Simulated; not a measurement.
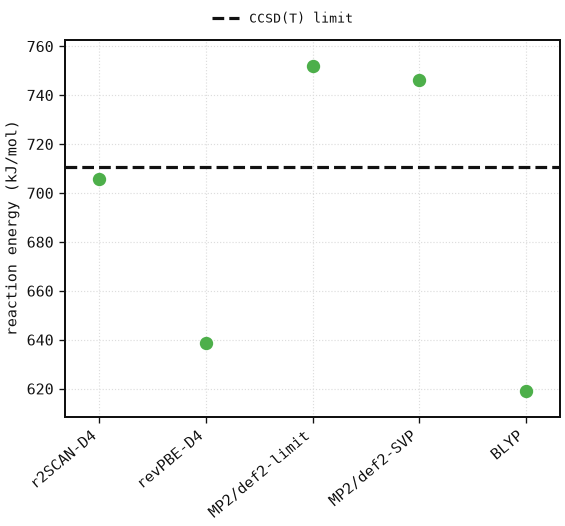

Electronic reaction energy of GeHSClF₂ ([F][Ge]([F])([SH])[Cl]) → F₂ (FF) + GeHSCl ([SH][Ge][Cl]) [singlet] (SMILES in brackets) at several levels (functionals in def2-TZVPP unless a basis is named), isolated molecules at PBE0-D4 triple-zeta geometries, minima by their frequencies, no zero-point or thermal terms. The line is frozen-core CCSD(T) at the basis limit (MP2 extrapolated from triple and quadruple zeta, plus CCSD(T) less MP2 in a smaller set). No dispersion term is added to BLYP. The distance of MP2/def2-SVP to the limit includes basis error. The limit lies 6.4 kJ/mol from CCSD(T)/def2-TZVPP, so the line itself is uncertain by a part of that.

Which level comes closest to the line (CCSD(T) limit), and which misses most?

Answer. Closest r2SCAN-D4 (705.6 kJ/mol), against 710.6 kJ/mol; farthest BLYP (619.1 kJ/mol).

What range do the values span, the line included?

Answer. From 619.1 kJ/mol (BLYP) to 752.1 kJ/mol (MP2/def2-limit).

Known limits of this run: no scalar relativity up to krypton; outer-core shells are correlated without core-valence functions, which makes the correlated values less sure.
